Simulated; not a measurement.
# Layer-resolved density of states of Ga₂STe monolayer

The density of states of Ga₂STe monolayer, projected onto the atoms of each layer (PBE-D3(BJ), 12 × 12 k-points in the plane). Symbols along the top name the layers, the dashed line is the valence edge. The brightest or darkest 1 % of values share one colour.

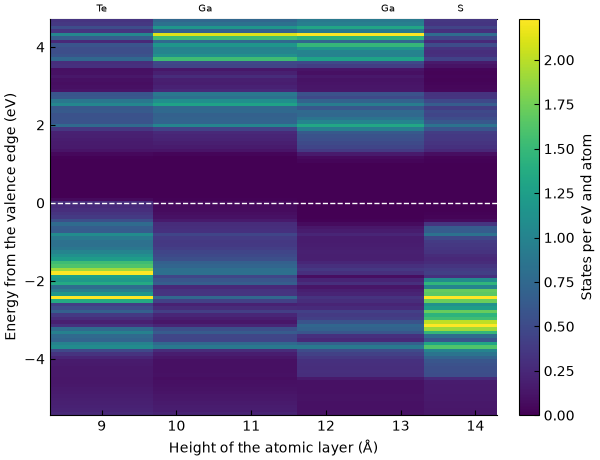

On this mesh of k-points the gap is 0.89 eV, and no layer has states in it. In the top 1 eV of the valence band the Te layer at 9.0 Å has the most states per atom (0.58 per eV), in the lowest 1 eV of the conduction band the Ga layer at 12.8 Å (0.36). Only some of the empty bands were computed, so the map stops below the last of them and may lack states near its top. Spin–orbit coupling is left out. The sheet is a model: the run doesn't tell whether it can be made.

Measured cost: 31 s on 2 threads of Arm Neoverse N1, shared host (SCF, bands and DOS, PBE-D3(BJ), Ga2TeS, 4 atoms, k-mesh 12×12×1, cutoff 420 eV).
